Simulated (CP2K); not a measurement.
# CH4F2OSi (SMILES OC[SiH](F)F) at AM1

Aim: the vertical ionisation energy of CH4F2OSi at AM1, from 2 runs. 

The calculation is run with CP2K 2026.2.

### Step 1. The system as given

The species is CH4F2OSi (9 atoms), meant as a singlet with charge 0. As SMILES, `OC[SiH](F)F`. Geometry: relaxed at GFN2-xTB. This is one conformer, not always the lowest.

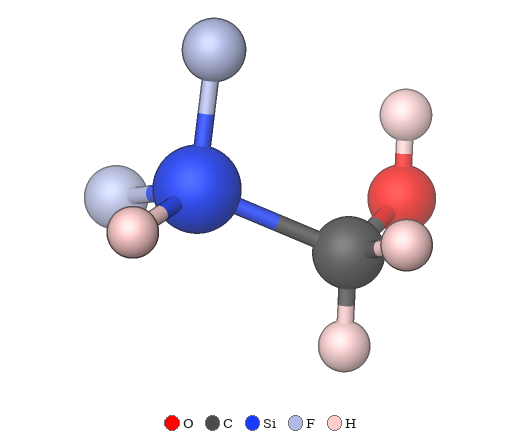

The structure, seen from a chosen angle (oxygen red, carbon dark grey, silicon blue, fluorine light blue, hydrogen pink).

### Step 2. Energy and gradient at AM1

run.inp reads:

```
&GLOBAL
 PROJECT_NAME run
 RUN_TYPE ENERGY_FORCE
 PRINT_LEVEL MEDIUM
&END GLOBAL

&FORCE_EVAL
 METHOD Quickstep
 &DFT
  CHARGE 0
  MULTIPLICITY 1
  &QS
   METHOD AM1
   EPS_DEFAULT 1.0E-10
   &SE
    &COULOMB
     CUTOFF [angstrom] 50
     RC_RANGE [angstrom] 0
    &END COULOMB
    &EXCHANGE
     CUTOFF [angstrom] 50
     RC_RANGE [angstrom] 0
    &END EXCHANGE
   &END SE
  &END QS
  &POISSON
   PERIODIC NONE
   POISSON_SOLVER ANALYTIC
  &END POISSON
  &SCF
   SCF_GUESS ATOMIC
   EPS_SCF 1.0E-07
   MAX_SCF 30
   &OT ON
    MINIMIZER DIIS
    PRECONDITIONER FULL_ALL
   &END OT
   &OUTER_SCF
    EPS_SCF 1.0E-07
    MAX_SCF 10
   &END OUTER_SCF
  &END SCF
  ! extra output
  &PRINT
   &MOMENTS
    PERIODIC F
    REFERENCE COM
    MAX_MOMENT 1
   &END MOMENTS
   &MO_CUBES
    NLUMO 5
    NHOMO -1
    WRITE_CUBE F
   &END MO_CUBES
   &HIRSHFELD OFF
   &END HIRSHFELD
  &END PRINT
 &END DFT
 ! structure
 &SUBSYS
  &CELL
   ABC [angstrom] 13.6 13.7 14.1
   PERIODIC NONE
  &END CELL
  &COORD
   O      0.130480    -0.835050    -1.510710
   C      0.499460    -0.758490    -0.141010
   Si    -0.440950     0.636810     0.748050
   F     -2.014510     0.471100     0.560120
   F     -0.161850     1.973800    -0.088990
   H      0.297010     0.015620    -1.930980
   H      1.587120    -0.641260    -0.049830
   H      0.252450    -1.736800     0.275160
   H     -0.149210     0.874270     2.138180
  &END COORD
  &TOPOLOGY
   &CENTER_COORDINATES
   &END CENTER_COORDINATES
  &END TOPOLOGY
 &END SUBSYS
 ! extra output
 &PRINT
  &FORCES ON
  &END FORCES
 &END PRINT
&END FORCE_EVAL
```

On the command line:

```bash
$ OMP_NUM_THREADS=1 cp2k.psmp -i run.inp > run.out 2>&1
```

Log:

```text
CP2K| version string:                                       CP2K version 2026.2
[...]
 GLOBAL| Method name                                                        CP2K
[...]
 GLOBAL| Run type                                                   ENERGY_FORCE
[...]
                             - Atoms:                                          9
[...]
                             - Spherical basis functions:                     24
[...]
 Number of electrons:                                                         32
[...]
     1 OT DIIS     0.15E+00    0.0     0.39786065       -51.6439787525 -5.16E+01
[...]
     9 OT DIIS     0.15E+00    0.0     0.00000003       -57.3923853359 -1.62E-12
  *** SCF run converged in     9 steps ***
  Core-core repulsion energy [eV]:                           2402.96761520279006
  Core Hamiltonian energy [eV]:                             -2621.92899626097187
  Two-electron integral energy [eV]:                        -2685.52969352238142
  Electronic energy [eV]:                                   -3964.69384302216213
  Total energy [eV]:                                        -1561.72622781937230
  Atomic reference energy [eV]:                              1551.45309980086540
  Heat of formation [kcal/mol]:                              -236.90397882385844
[...]
 SE_DIPOLE| Moment [Debye]         -1.75988484       0.12242684      -1.84955602
 SE_DIPOLE| Derivative [a.u.]       0.00000000       0.00000000       0.00000000
 *** WARNING in qs_scf_post_se.F:140 :: Printing of MO cube files not ***
 *** implemented for Semi-Empirical method.                           ***
 ENERGY| Total FORCE_EVAL ( QS ) energy [hartree]            -57.392385335929561
 FORCES| Atomic forces [hartree/bohr]
 FORCES|   Atom     x               y               z               |f|
 FORCES|      1 -2.24344853E-03 -7.53012861E-03  1.80367897E-03   8.06158521E-03
 FORCES|      2 -1.27613257E-02  2.69822272E-02 -1.23845381E-03   2.98734964E-02
 FORCES|      3  1.72367319E-02 -1.18844448E-02 -2.17865264E-03   2.10497383E-02
 FORCES|      4 -2.51994362E-02 -5.96407758E-03 -7.00946122E-04   2.59050793E-02
 FORCES|      5  6.51399463E-03  1.56377959E-02 -9.42855035E-03   1.93873760E-02
 FORCES|      6  2.77415577E-03  3.16180319E-03  3.98337039E-03   5.79311482E-03
 FORCES|      7  1.53024525E-02  2.89961111E-03 -5.22818150E-05   1.55748365E-02
 FORCES|      8 -6.32275008E-03 -1.84249676E-02  5.29727829E-03   2.01870690E-02
 FORCES|      9  4.69962569E-03 -4.87781874E-03  2.51455708E-03   7.22513630E-03
 FORCES| Sum    -4.16333634E-17  7.77156117E-16 -1.99840144E-15
 FORCES| Total atomic force                                       2.14460097E-15
[...]
```

Run time: 0.56 s. Hardware: 1 thread of Arm Neoverse V1, shared host.

### Step 3. The doublet cation

job.inp reads:

```
&GLOBAL
  PROJECT job
  RUN_TYPE ENERGY_FORCE
  PRINT_LEVEL MEDIUM
&END GLOBAL

&FORCE_EVAL
  METHOD Quickstep
  &DFT
    CHARGE 1
    MULTIPLICITY 2
    UNRESTRICTED_KOHN_SHAM T
    # Quickstep
    &QS
      METHOD AM1
      EPS_DEFAULT 1.0E-10
      &SE
        &COULOMB
          CUTOFF [angstrom] 50
          RC_RANGE [angstrom] 0
        &END COULOMB
        &EXCHANGE
          CUTOFF [angstrom] 50
          RC_RANGE [angstrom] 0
        &END EXCHANGE
      &END SE
    &END QS
    # isolated system
    &POISSON
      PERIODIC NONE
      POISSON_SOLVER ANALYTIC
    &END POISSON
    # SCF settings
    &SCF
      SCF_GUESS ATOMIC
      EPS_SCF 1.0E-07
      MAX_SCF 100
      &DIAGONALIZATION
        ALGORITHM STANDARD
      &END DIAGONALIZATION
      &MIXING
        METHOD DIRECT_P_MIXING
        ALPHA 0.4
      &END MIXING
    &END SCF
    # extra output
    &PRINT
      &MOMENTS
        PERIODIC F
        REFERENCE COM
        MAX_MOMENT 1
      &END MOMENTS
      &MO ON
        ENERGIES T
        OCCUPATION_NUMBERS T
        NDIGITS 6
        &EACH
          QS_SCF 0
        &END EACH
        ADD_LAST NUMERIC
      &END MO
      &HIRSHFELD OFF
      &END HIRSHFELD
    &END PRINT
  &END DFT
  &SUBSYS
    &CELL
      ABC [angstrom] 13.6 13.7 14.1
      PERIODIC NONE
    &END CELL
    &COORD
      O      0.130480    -0.835050    -1.510710
      C      0.499460    -0.758490    -0.141010
      Si    -0.440950     0.636810     0.748050
      F     -2.014510     0.471100     0.560120
      F     -0.161850     1.973800    -0.088990
      H      0.297010     0.015620    -1.930980
      H      1.587120    -0.641260    -0.049830
      H      0.252450    -1.736800     0.275160
      H     -0.149210     0.874270     2.138180
    &END COORD
    &TOPOLOGY
      &CENTER_COORDINATES
      &END CENTER_COORDINATES
    &END TOPOLOGY
  &END SUBSYS
  &PRINT
    &FORCES ON
    &END FORCES
  &END PRINT
&END FORCE_EVAL
```

On the command line:

```bash
$ OMP_NUM_THREADS=1 cp2k.psmp job.inp > job.out
```

Log:

```text
CP2K| version string:                                       CP2K version 2026.2
[...]
 GLOBAL| Method name                                                        CP2K
[...]
 GLOBAL| Run type                                                   ENERGY_FORCE
[...]
                             - Atoms:                                          9
[...]
                             - Spherical basis functions:                     24
[...]
 Number of electrons:                                                         16
[...]
     1 P_Mix/Diag. 0.40E+00    0.0     0.41452652       -50.7458502937 -5.07E+01
[...]
    43 DIIS/Diag.  0.66E-07    0.0     0.00000010       -57.0220863065  2.13E-14
  *** SCF run converged in    43 steps ***
  Core-core repulsion energy [eV]:                           2402.96761520279006
  Core Hamiltonian energy [eV]:                             -2577.09322561695762
  Two-electron integral energy [eV]:                        -2755.04853674775586
  Electronic energy [eV]:                                   -3954.61749399083601
  Total energy [eV]:                                        -1551.64987878804550
  Atomic reference energy [eV]:                              1551.45309980086540
  Heat of formation [kcal/mol]:                                -4.53783160571154
[...]
 SE_DIPOLE| Moment [Debye]         -4.71003746       3.53824229       0.23308819
 SE_DIPOLE| Derivative [a.u.]       0.00000000       0.00000000       0.00000000
 ENERGY| Total FORCE_EVAL ( QS ) energy [hartree]            -57.022086306507120
 FORCES| Atomic forces [hartree/bohr]
 FORCES|   Atom     x               y               z               |f|
 FORCES|      1 -7.80566726E-04 -8.22444635E-04  7.34722464E-02   7.34809954E-02
 FORCES|      2 -9.70560230E-03 -1.99729037E-02 -8.74447729E-02   9.02203076E-02
 FORCES|      3 -2.37492659E-02  4.24009869E-02  2.25743544E-02   5.35861250E-02
 FORCES|      4 -6.55136367E-03 -1.05381050E-02 -5.11009886E-03   1.34195802E-02
 FORCES|      5  7.49488359E-03 -3.83314305E-03 -8.10285036E-03   1.16842822E-02
 FORCES|      6  1.21442402E-02  1.06283950E-02 -1.38802674E-02   2.12863143E-02
 FORCES|      7  2.30115683E-02  1.68382105E-02  4.57496717E-03   2.88788492E-02
 FORCES|      8 -1.15692200E-02 -2.37016386E-02  1.19304064E-02   2.89473508E-02
 FORCES|      9  9.70532649E-03 -1.09993575E-02  1.98601521E-03   1.48028202E-02
 FORCES| Sum    -1.37390099E-15 -7.49400542E-16  6.93889390E-16
 FORCES| Total atomic force                                       1.71192511E-15
[...]
```

Wall time 0.34 s (1 thread of Arm Neoverse V1, shared host).

### Step 4. What came out

At AM1:

| quantity | value |
| --- | --- |
| singlet CH4F2OSi: total energy | -57.39239 Eh |
| singlet CH4F2OSi: dipole moment | 2.56 D |
| singlet CH4F2OSi: heat of formation at this unrelaxed shape | -236.9 kcal/mol |
| singlet CH4F2OSi: largest force on an atom | 1.536 eV/Å |
| doublet cation: total energy | -57.02209 Eh |
| doublet cation: HOMO energy (highest over α and β) | -17.37 eV |
| doublet cation: heat of formation at this unrelaxed shape | -4.5 kcal/mol |
| doublet cation: largest force on an atom | 4.639 eV/Å |
| vertical ionisation energy (to the doublet cation) | 10.076 eV |

Removing an electron at fixed nuclei costs 10.08 eV (232 kcal/mol). The largest force (singlet CH4F2OSi) is 1.54 eV/Å: the shape isn't a stationary point for this species at this level.
